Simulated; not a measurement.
## Geometry relaxation of SiHOF2

SiHOF2, multiplicity 2, computed with PBE0/def2-SVP, UKS.

Figures and captions count atoms from 1; the log counts them from 0 in places.

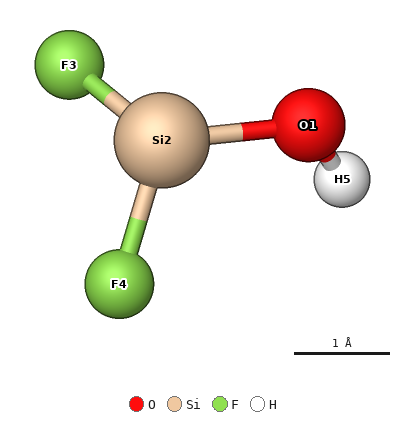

Figure 1. The structure as given in the input (ball-and-stick view, seen at a tilt; atoms are numbered from 1 in the order of the input).

**Input file**
```yaml
crystal:
  periodic: [false, false, false]
  atoms:
    - {symbol: O, position_ang: [-1.123000, 0.443800, 0.890500]}
    - {symbol: Si, position_ang: [-0.011100, -0.018100, -0.177300]}
    - {symbol: F, position_ang: [-0.483500, -1.262700, -1.033600]}
    - {symbol: F, position_ang: [0.238000, 1.131800, -1.236100]}
    - {symbol: H, position_ang: [-1.829300, 1.022300, 0.602200]}
basis:
  gaussian:
    orbitals: def2-SVP
magnetization:
  spin_polarized: true
  initial_magnetization: 1
hamiltonian:
  xc: pbe0
relax: {}
```

Hardware: 1 thread of Intel Xeon @ 2.50GHz (Skylake/Cascade Lake), 256 GiB of memory available, shared host.

Launch command:
```bash
dft run molecule.yaml --threads 1 --pin off --max-ram 3480MiB --events-out events.jsonl --progress --plain --runs-dir runs
```

**What the program printed**
```
The last accepted step is kept in runs//last_step.txt (removed where the run ends without a failure and the disk answers)
Functional definition: PBE0
  name "PBE0"
  parameter a = 0.25
  parameter kappa = 0.804
  parameter beta = 0.06672455060314922
  exchange = (1 - a)*pbe_x(kappa = kappa, mu = beta*pi^2/3) + a*exact_x
  correlation = pbe_c(beta = beta)
641 factors; integrals over basis functions are off by at most 3.4e-4 eV
mean field evaluation 1: about -15352.9131 eV, gradient 4.1e1 eV
mean field evaluation 2: about -15346.9818 eV, gradient 5.8e1 eV
mean field evaluation 4: about -15358.3055 eV, gradient 2.3e0 eV
mean field evaluation 8: about -15358.3287 eV, gradient 7.2e-2 eV
mean field evaluation 16: about -15358.3288 eV, gradient 8.2e-5 eV
mean field -15358.32878370 eV, -564.4081725519 hartree, gradient 8.2e-5 eV, S^2 0.751012; 0 other end points of the search recorded, 0 dependent functions left out
the calculation of the forces begins
reference -15358.32880542 eV, -564.4081733500 hartree; 21, 20 occupied and 44, 45 virtual orbitals, 641 factors
relax step   1: F+E_penalty+E_count = -15358.32878370 eV  Δ(F+E_penalty+E_count) = +0.000e0 eV  max|allowed force component| = 1.152e0 eV/Å  Δτ_max = 0.0000 Å  (26 SCF iters, accepted)
these checks for a lower state are left out or cut short: starts, cluster_reference, orbital_swaps, neighbouring_geometries, increment
641 factors; integrals over basis functions are off by at most 3.5e-4 eV
mean field -15358.37658021 eV, -564.4099290413 hartree, gradient 6.9e-5 eV, S^2 0.751055; 0 other end points of the search recorded, 0 dependent functions left out
[... from here on the field's lines of each further geometry are left out, up to the last ...]
relax step   2: F+E_penalty+E_count = -15358.37658021 eV  Δ(F+E_penalty+E_count) = -4.780e-2 eV  max|allowed force component| = 6.124e-1 eV/Å  Δτ_max = 0.0145 Å  (27 SCF iters, accepted)
relax step   3: F+E_penalty+E_count = -15358.39788316 eV  Δ(F+E_penalty+E_count) = -2.130e-2 eV  max|allowed force component| = 4.344e-2 eV/Å  Δτ_max = 0.0183 Å  (27 SCF iters, accepted)
relax step   4: F+E_penalty+E_count = -15358.39818642 eV  Δ(F+E_penalty+E_count) = -3.033e-4 eV  max|allowed force component| = 3.090e-2 eV/Å  Δτ_max = 0.0040 Å  (25 SCF iters, accepted)
relax step   5: F+E_penalty+E_count = -15358.39869257 eV  Δ(F+E_penalty+E_count) = -5.061e-4 eV  max|allowed force component| = 5.279e-2 eV/Å  Δτ_max = 0.0132 Å  (28 SCF iters, accepted)
relax step   6: F+E_penalty+E_count = -15358.39954227 eV  Δ(F+E_penalty+E_count) = -8.497e-4 eV  max|allowed force component| = 9.326e-2 eV/Å  Δτ_max = 0.0357 Å  (26 SCF iters, accepted)
relax step   7: F+E_penalty+E_count = -15358.39650105 eV  Δ(F+E_penalty+E_count) = +3.041e-3 eV  max|allowed force component| = 4.578e-1 eV/Å  Δτ_max = 0.0786 Å  (28 SCF iters, rejected (line search))
relax step   8: F+E_penalty+E_count = -15358.40153890 eV  Δ(F+E_penalty+E_count) = -1.997e-3 eV  max|allowed force component| = 3.772e-2 eV/Å  Δτ_max = 0.0384 Å  (27 SCF iters, accepted)
relax step   9: F+E_penalty+E_count = -15358.40362847 eV  Δ(F+E_penalty+E_count) = -2.090e-3 eV  max|allowed force component| = 1.107e-1 eV/Å  Δτ_max = 0.0680 Å  (29 SCF iters, accepted)
relax step  10: F+E_penalty+E_count = -15358.40469768 eV  Δ(F+E_penalty+E_count) = -1.069e-3 eV  max|allowed force component| = 1.605e-1 eV/Å  Δτ_max = 0.0220 Å  (27 SCF iters, accepted)
relax step  11: F+E_penalty+E_count = -15358.26945638 eV  Δ(F+E_penalty+E_count) = +1.352e-1 eV  max|allowed force component| = 3.189e0 eV/Å  Δτ_max = 0.1967 Å  (32 SCF iters, rejected (line search))
relax step  12: F+E_penalty+E_count = -15358.40656892 eV  Δ(F+E_penalty+E_count) = -1.871e-3 eV  max|allowed force component| = 3.082e-1 eV/Å  Δτ_max = 0.0485 Å  (29 SCF iters, accepted)
relax step  13: F+E_penalty+E_count = -15358.40834376 eV  Δ(F+E_penalty+E_count) = -1.775e-3 eV  max|allowed force component| = 5.494e-2 eV/Å  Δτ_max = 0.0109 Å  (27 SCF iters, accepted)
relax step  14: F+E_penalty+E_count = -15358.41061866 eV  Δ(F+E_penalty+E_count) = -2.275e-3 eV  max|allowed force component| = 5.027e-1 eV/Å  Δτ_max = 0.0862 Å  (29 SCF iters, accepted)
relax step  15: F+E_penalty+E_count = -15358.41541350 eV  Δ(F+E_penalty+E_count) = -4.795e-3 eV  max|allowed force component| = 2.300e-1 eV/Å  Δτ_max = 0.0397 Å  (26 SCF iters, accepted)
relax step  16: F+E_penalty+E_count = -15358.42380302 eV  Δ(F+E_penalty+E_count) = -8.390e-3 eV  max|allowed force component| = 3.778e-1 eV/Å  Δτ_max = 0.1738 Å  (31 SCF iters, accepted)
relax step  17: F+E_penalty+E_count = -15358.42879796 eV  Δ(F+E_penalty+E_count) = -4.995e-3 eV  max|allowed force component| = 1.056e-1 eV/Å  Δτ_max = 0.0194 Å  (27 SCF iters, accepted)
relax step  18: F+E_penalty+E_count = -15358.20476805 eV  Δ(F+E_penalty+E_count) = +2.240e-1 eV  max|allowed force component| = 2.799e0 eV/Å  Δτ_max = 0.1578 Å  (33 SCF iters, rejected (line search))
relax step  19: F+E_penalty+E_count = -15358.43036038 eV  Δ(F+E_penalty+E_count) = -1.562e-3 eV  max|allowed force component| = 5.700e-2 eV/Å  Δτ_max = 0.0532 Å  (27 SCF iters, accepted)
relax step  20: F+E_penalty+E_count = -15358.43064214 eV  Δ(F+E_penalty+E_count) = -2.818e-4 eV  max|allowed force component| = 1.634e-2 eV/Å  Δτ_max = 0.0173 Å  (26 SCF iters, accepted)
relax step  21: F+E_penalty+E_count = -15358.43055677 eV  Δ(F+E_penalty+E_count) = +8.537e-5 eV  max|allowed force component| = 3.882e-2 eV/Å  Δτ_max = 0.0064 Å  (28 SCF iters, rejected (line search))
relax step  22: F+E_penalty+E_count = -15358.43062653 eV  Δ(F+E_penalty+E_count) = +1.560e-5 eV  max|allowed force component| = 3.821e-2 eV/Å  Δτ_max = 0.0032 Å  (24 SCF iters, rejected (line search))
the calculation of the forces begins
reference -15358.43068507 eV, -564.4119173580 hartree; 21, 20 occupied and 44, 45 virtual orbitals, 641 factors
relax step  23: F+E_penalty+E_count = -15358.43066411 eV  Δ(F+E_penalty+E_count) = -2.197e-5 eV  max|allowed force component| = 6.636e-3 eV/Å  Δτ_max = 0.0016 Å  (25 SCF iters, accepted)
```

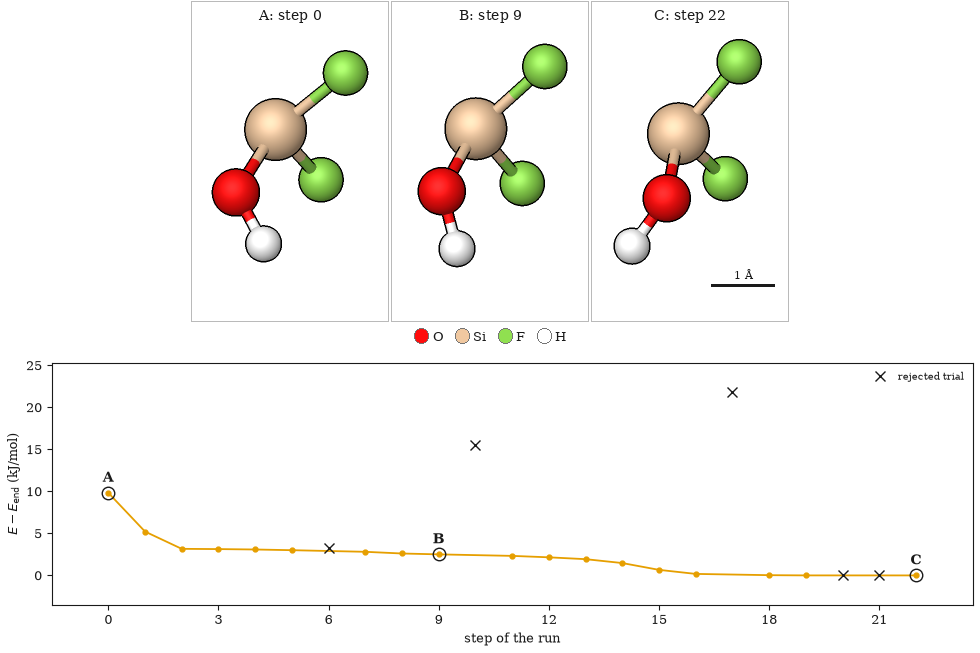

Figure 2. Frames of the relaxation (ball-and-stick view, seen at an oblique angle) above the curves, on which the letters mark them (the first geometry is step 0 here and step 1 in the log).

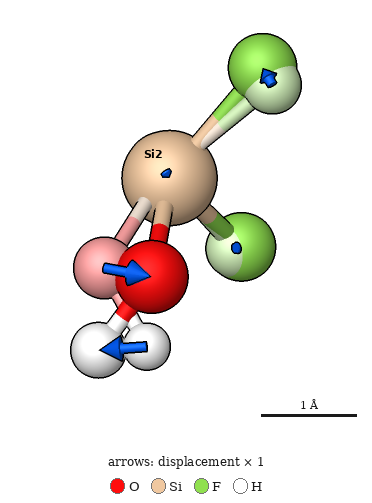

Figure 3. Start (faint) and end (solid) with the displacements as blue arrows, at true length (ball-and-stick view, seen at an oblique angle). The two geometries are laid on each other by the best rigid fit. O1 moves most after the best rigid fit: 0.55 Å. By element the largest moves are O 0.55 Å, H 0.52 Å, F 0.22 Å, Si 0.09 Å. Among the contacts that change: Si2–F4 1.583 → 1.619 Å, O1–Si2 1.609 → 1.645 Å, Si2–F3 1.583 → 1.611 Å, O1–H5 0.957 → 0.963 Å. Among the angles that change: O1–Si2–F3 112.2° → 105.6°, F3–Si2–F4 104.9° → 107.0°. Over 22 geometry steps the energy falls by 9.83 kJ/mol. Largest force component: 1.2 eV/Å at the start, 0.0066 eV/Å at the end. The line search rejected the trial steps at points 6, 10, 17, 20, 21 (counted from 0) and went back. (Atoms are counted from 1 in the order of the input.)

```
641 factors; integrals over basis functions are off by at most 4.6e-4 eV
mean field -15358.43066411 eV, -564.4119165877 hartree, gradient 1.0e-5 eV, S^2 0.751433; 1 other end points of the search recorded, 0 dependent functions left out
the calculation of the forces begins
reference -15358.43068507 eV, -564.4119173580 hartree; 21, 20 occupied and 44, 45 virtual orbitals, 641 factors
Total energy: -15358.43068507 eV, -564.4119173580 hartree
Atom 0 at    -1.503209     0.356244     0.538720 Å, force    -0.000886    -0.000526    -0.003521 eV/Å
Atom 1 at    -0.074589     0.037373    -0.212495 Å, force     0.006636    -0.001671     0.001506 eV/Å
Atom 2 at    -0.276380    -1.383577    -0.944748 Å, force    -0.003430     0.001929     0.002132 eV/Å
Atom 3 at     0.221935     1.129188    -1.370600 Å, force    -0.002763     0.001178     0.000456 eV/Å
Atom 4 at    -1.576657     1.177873     1.034823 Å, force     0.000443    -0.000911    -0.000573 eV/Å
Dipole moment:     0.038431     0.331922     0.447511 e Å
```

**Trajectory as extended XYZ (Å, eV, eV/Å), 23 frames, from step=1 to step=23**
```
5
Properties=species:S:1:pos:R:3:forces:R:3 step=1 energy=-15358.32878
O    -1.1230    0.4438    0.8905   -0.5696   0.1109   0.7571
Si   -0.0111   -0.0181   -0.1773    1.1522  -0.3551   0.8996
F    -0.4835   -1.2627   -1.0336   -0.4653  -1.0860  -0.6847
F     0.2380    1.1318   -1.2361    0.1962   1.0857  -0.9243
H    -1.8293    1.0223    0.6022   -0.3134   0.2446  -0.0477
5
Properties=species:S:1:pos:R:3:forces:R:3 step=2 energy=-15358.37658
O    -1.1281    0.4444    0.8962   -0.3962   0.1152   0.3696
Si   -0.0018   -0.0214   -0.1759    0.6124  -0.1726   0.5062
F    -0.4850   -1.2762   -1.0387   -0.2635  -0.6053  -0.3676
F     0.2438    1.1420   -1.2441    0.1077   0.6062  -0.5064
H    -1.8378    1.0283    0.6083   -0.0604   0.0565  -0.0018
5
Properties=species:S:1:pos:R:3:forces:R:3 step=3 energy=-15358.39788
O    -1.1364    0.4436    0.9015   -0.0421  -0.0159   0.0433
Si    0.0083   -0.0246   -0.1734    0.0284   0.0098   0.0023
F    -0.4878   -1.2938   -1.0431   -0.0179  -0.0434  -0.0046
F     0.2489    1.1571   -1.2527    0.0074   0.0428  -0.0225
H    -1.8419    1.0348    0.6133    0.0243   0.0068  -0.0185
5
Properties=species:S:1:pos:R:3:forces:R:3 step=4 energy=-15358.39819
O    -1.1385    0.4411    0.9015   -0.0192  -0.0236   0.0241
Si    0.0082   -0.0249   -0.1735    0.0048   0.0134  -0.0309
F    -0.4869   -1.2963   -1.0427   -0.0010  -0.0017   0.0155
F     0.2475    1.1594   -1.2525   -0.0042   0.0010   0.0093
H    -1.8392    1.0377    0.6129    0.0195   0.0109  -0.0179
5
Properties=species:S:1:pos:R:3:forces:R:3 step=5 energy=-15358.39869
O    -1.1444    0.4335    0.9005   -0.0054  -0.0174  -0.0074
Si    0.0075   -0.0258   -0.1738   -0.0190   0.0107  -0.0528
F    -0.4832   -1.3014   -1.0419    0.0185   0.0410   0.0301
F     0.2414    1.1636   -1.2505   -0.0171  -0.0409   0.0368
H    -1.8302    1.0473    0.6113    0.0230   0.0065  -0.0066
5
Properties=species:S:1:pos:R:3:forces:R:3 step=6 energy=-15358.39954
O    -1.1602    0.4138    0.8966   -0.0587   0.0710  -0.0870
Si    0.0048   -0.0289   -0.1739   -0.0454  -0.0006  -0.0601
F    -0.4706   -1.3121   -1.0410    0.0393   0.0816   0.0400
F     0.2234    1.1707   -1.2446   -0.0285  -0.0796   0.0582
H    -1.8062    1.0736    0.6087    0.0933  -0.0724   0.0489
5
Properties=species:S:1:pos:R:3:forces:R:3 step=7 energy=-15358.39650 accepted=F
O    -1.2038    0.3942    0.8736    0.2494  -0.4578   0.0272
Si   -0.0209   -0.0355   -0.1799    0.2399   0.0387   0.0484
F    -0.4190   -1.3366   -1.0528   -0.1052   0.0343   0.0238
F     0.2051    1.1654   -1.2458   -0.0794  -0.0309   0.0273
H    -1.7703    1.1296    0.6506   -0.3048   0.4157  -0.1266
5
Properties=species:S:1:pos:R:3:forces:R:3 step=8 energy=-15358.40154
O    -1.1804    0.3978    0.8849   -0.0301   0.0149  -0.0368
Si   -0.0008   -0.0327   -0.1734   -0.0046   0.0102  -0.0168
F    -0.4500   -1.3197   -1.0440    0.0064   0.0084   0.0157
F     0.2064    1.1688   -1.2414   -0.0095  -0.0142   0.0170
H    -1.7841    1.1031    0.6197    0.0377  -0.0194   0.0209
5
Properties=species:S:1:pos:R:3:forces:R:3 step=9 energy=-15358.40363
O    -1.2205    0.3734    0.8577    0.0030  -0.1107   0.0156
Si   -0.0138   -0.0357   -0.1762    0.0860  -0.0096   0.0024
F    -0.4128   -1.3371   -1.0473   -0.0366  -0.0132   0.0220
F     0.1885    1.1659   -1.2430   -0.0137   0.0411  -0.0126
H    -1.7503    1.1506    0.6545   -0.0387   0.0925  -0.0274
5
Properties=species:S:1:pos:R:3:forces:R:3 step=10 energy=-15358.40470
O    -1.2341    0.3614    0.8452   -0.0121  -0.1338   0.0766
Si   -0.0154   -0.0343   -0.1767    0.1344  -0.0020  -0.0333
F    -0.4072   -1.3406   -1.0409   -0.0251  -0.0498  -0.0142
F     0.1814    1.1696   -1.2427   -0.0145   0.0251  -0.0035
H    -1.7336    1.1611    0.6608   -0.0826   0.1605  -0.0256
5
Properties=species:S:1:pos:R:3:forces:R:3 step=11 energy=-15358.26946 accepted=F
O    -1.3589    0.2738    0.7456   -0.9735   3.1887   0.1333
Si   -0.0420   -0.0353   -0.1843    0.2099  -0.0797  -0.1439
F    -0.3191   -1.3868   -1.0231    0.0032   0.0177   0.0096
F     0.1255    1.1786   -1.2466    0.0102  -0.0078  -0.0200
H    -1.6144    1.2867    0.7541    0.7502  -3.1189   0.0210
5
Properties=species:S:1:pos:R:3:forces:R:3 step=12 energy=-15358.40657
O    -1.2676    0.3438    0.8149    0.0667  -0.3041   0.0920
Si   -0.0195   -0.0348   -0.1794    0.0598   0.0076  -0.0687
F    -0.3886   -1.3546   -1.0356    0.0074   0.0114   0.0107
F     0.1707    1.1762   -1.2407   -0.0002  -0.0230   0.0031
H    -1.7039    1.1865    0.6866   -0.1338   0.3081  -0.0371
5
Properties=species:S:1:pos:R:3:forces:R:3 step=13 energy=-15358.40834
O    -1.2747    0.3372    0.8107   -0.0549   0.0098   0.0127
Si   -0.0192   -0.0345   -0.1805    0.0084   0.0108  -0.0270
F    -0.3841   -1.3564   -1.0345    0.0124   0.0025   0.0054
F     0.1688    1.1760   -1.2423    0.0004  -0.0110  -0.0017
H    -1.6997    1.1947    0.6922    0.0337  -0.0121   0.0106
5
Properties=species:S:1:pos:R:3:forces:R:3 step=14 energy=-15358.41062
O    -1.3351    0.3189    0.7519    0.0987  -0.4757   0.0335
Si   -0.0304   -0.0235   -0.1831    0.0171  -0.0615  -0.0399
F    -0.3530   -1.3652   -1.0196    0.0225  -0.0384   0.0156
F     0.1641    1.1693   -1.2597    0.0248   0.0728  -0.0399
H    -1.6545    1.2177    0.7562   -0.1631   0.5027   0.0307
5
Properties=species:S:1:pos:R:3:forces:R:3 step=15 energy=-15358.41541
O    -1.3610    0.3112    0.7320   -0.0946   0.2115  -0.0271
Si   -0.0396   -0.0228   -0.1889    0.0241  -0.0171  -0.0022
F    -0.3323   -1.3770   -1.0175   -0.0113   0.0177   0.0354
F     0.1637    1.1689   -1.2677   -0.0049   0.0179  -0.0128
H    -1.6396    1.2368    0.7877    0.0867  -0.2300   0.0067
5
Properties=species:S:1:pos:R:3:forces:R:3 step=16 energy=-15358.42380
O    -1.4632    0.3345    0.5935    0.2123  -0.3300  -0.1374
Si   -0.0501    0.0111   -0.1986   -0.3778  -0.1003  -0.1202
F    -0.2940   -1.3892   -0.9744    0.0749   0.2077   0.1628
F     0.1893    1.1473   -1.3276    0.0926  -0.0035  -0.0030
H    -1.5909    1.2134    0.9529   -0.0021   0.2261   0.0978
5
Properties=species:S:1:pos:R:3:forces:R:3 step=17 energy=-15358.42880
O    -1.4726    0.3342    0.5851    0.0095   0.0178  -0.0072
Si   -0.0648    0.0168   -0.2074   -0.0424  -0.0322  -0.0182
F    -0.2864   -1.3911   -0.9661    0.0015   0.1056   0.0517
F     0.2007    1.1471   -1.3373    0.0076  -0.0292  -0.0071
H    -1.5858    1.2101    0.9713    0.0239  -0.0620  -0.0192
5
Properties=species:S:1:pos:R:3:forces:R:3 step=18 energy=-15358.20477 accepted=F
O    -1.5615    0.3588    0.4570    0.8017   2.7104   2.2229
Si   -0.0543    0.0435   -0.2041   -1.1414  -0.2693  -0.3918
F    -0.2599   -1.3985   -0.9336    0.2590   0.4695   0.2691
F     0.2110    1.1247   -1.3847    0.1996  -0.1115   0.1287
H    -1.5442    1.1886    1.1111   -0.1189  -2.7990  -2.2289
5
Properties=species:S:1:pos:R:3:forces:R:3 step=19 energy=-15358.43036
O    -1.4928    0.3495    0.5494    0.0123  -0.0194  -0.0113
Si   -0.0692    0.0315   -0.2133   -0.0340   0.0570   0.0470
F    -0.2826   -1.3861   -0.9469    0.0046  -0.0166  -0.0298
F     0.2168    1.1369   -1.3617    0.0029  -0.0255  -0.0061
H    -1.5812    1.1853    1.0182    0.0143   0.0045   0.0002
5
Properties=species:S:1:pos:R:3:forces:R:3 step=20 energy=-15358.43064
O    -1.5025    0.3554    0.5399    0.0036   0.0067   0.0004
Si   -0.0736    0.0375   -0.2114   -0.0076  -0.0139  -0.0163
F    -0.2770   -1.3825   -0.9457    0.0023   0.0039   0.0125
F     0.2217    1.1283   -1.3708    0.0008   0.0084   0.0052
H    -1.5775    1.1784    1.0337    0.0008  -0.0051  -0.0018
5
Properties=species:S:1:pos:R:3:forces:R:3 step=21 energy=-15358.43056 accepted=F
O    -1.5053    0.3590    0.5353   -0.0098  -0.0132  -0.0079
Si   -0.0767    0.0373   -0.2145    0.0312   0.0211   0.0388
F    -0.2744   -1.3855   -0.9430   -0.0168  -0.0035  -0.0148
F     0.2225    1.1299   -1.3709   -0.0063  -0.0057  -0.0133
H    -1.5750    1.1763    1.0388    0.0018   0.0013  -0.0028
5
Properties=species:S:1:pos:R:3:forces:R:3 step=22 energy=-15358.43063 accepted=F
O    -1.5028    0.3563    0.5369   -0.0235   0.0063   0.0175
Si   -0.0742    0.0374   -0.2123    0.0236  -0.0015  -0.0382
F    -0.2775   -1.3845   -0.9433    0.0054   0.0175   0.0030
F     0.2214    1.1310   -1.3702   -0.0029  -0.0235   0.0170
H    -1.5758    1.1769    1.0346   -0.0026   0.0012   0.0007
5
Properties=species:S:1:pos:R:3:forces:R:3 step=23 energy=-15358.43066
O    -1.5032    0.3562    0.5387   -0.0009  -0.0005  -0.0035
Si   -0.0746    0.0374   -0.2125    0.0066  -0.0017   0.0015
F    -0.2764   -1.3836   -0.9447   -0.0034   0.0019   0.0021
F     0.2219    1.1292   -1.3706   -0.0028   0.0012   0.0005
H    -1.5767    1.1779    1.0348    0.0004  -0.0009  -0.0006
```

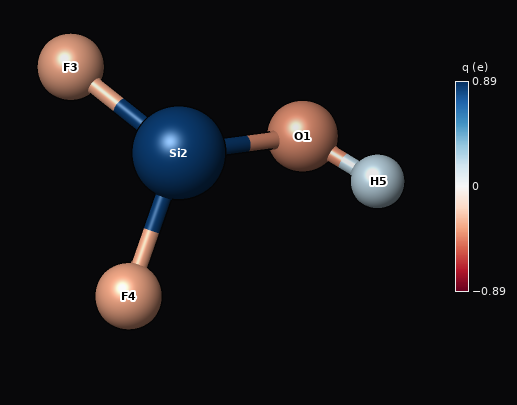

Figure 4. Mulliken charges, as the colour of each atom (ball-and-stick view, seen at a tilt; atoms are numbered from 1 in the order of the input). By element: O −0.39, Si +0.85, F −0.34 to −0.33 and H +0.21 e.

**Summary**

- outcome: converged
- total energy: −564.411917 hartree
- basis functions: 65
- largest force: 0.007 eV/Å
- ⟨S²⟩: 0.751
- SCF solution under orbital rotations: stable
- dipole moment: 2.68 D
- wall time: 99 s
- peak memory: 0.17 GiB
